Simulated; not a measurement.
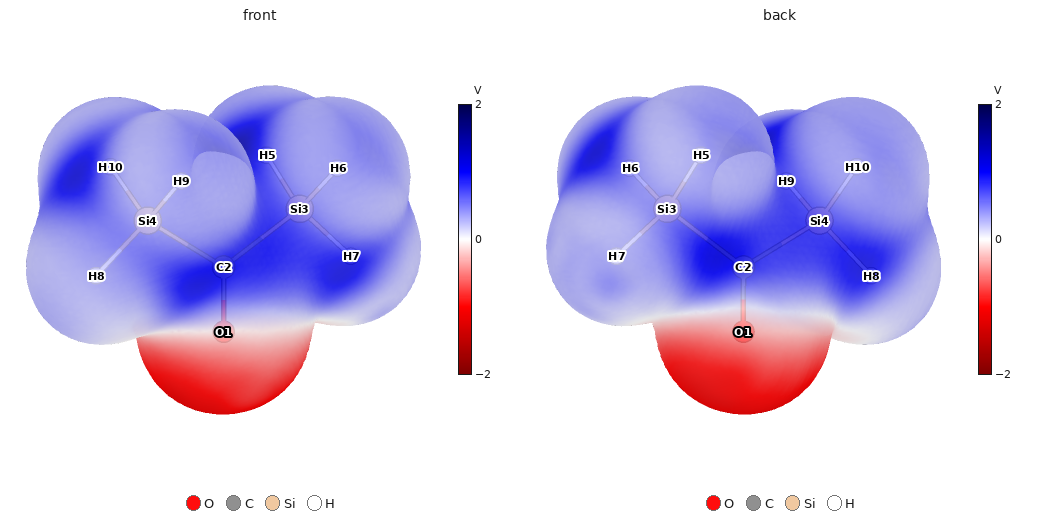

The picture shows: CH$_{6}$OSi$_{2}$ (SMILES O=C([SiH3])[SiH3]). The electrostatic potential painted on the density surface at 0.002 e/bohr³, seen from the front and from behind; the colour scale runs from red (negative) to blue (positive).

Computed with RKS PBE/cc-pVDZ.

```xyz
10

O     1.6037   -0.7220   -1.0860
C     0.6527   -0.2953   -0.4396
Si   -0.0734    1.5057   -0.8150
Si   -0.1573   -1.4055    0.9829
H    -1.5332    1.3783   -1.1849
H     0.0106    2.3388    0.4432
H     0.7069    2.1456   -1.9322
H     0.5572   -2.7282    1.0641
H    -0.0607   -0.6630    2.2957
H    -1.6233   -1.6055    0.6751
```

Where is the surface potential most negative and most positive?

The most negative region (about −1.2 V, or −28 kcal/mol for a unit charge) lies over O1, the most positive (about +1.5 V, or +35 kcal/mol for a unit charge) over Si3 and Si4. O1 is a likely acceptor of a hydrogen bond.

Run time: the PBE/cc-pVDZ relaxation behind this (10 atoms in its input) took 15 s on 2 threads of Arm Neoverse V1, with a peak memory of 0.14 GiB. The host was shared with other jobs. The program was a development build.
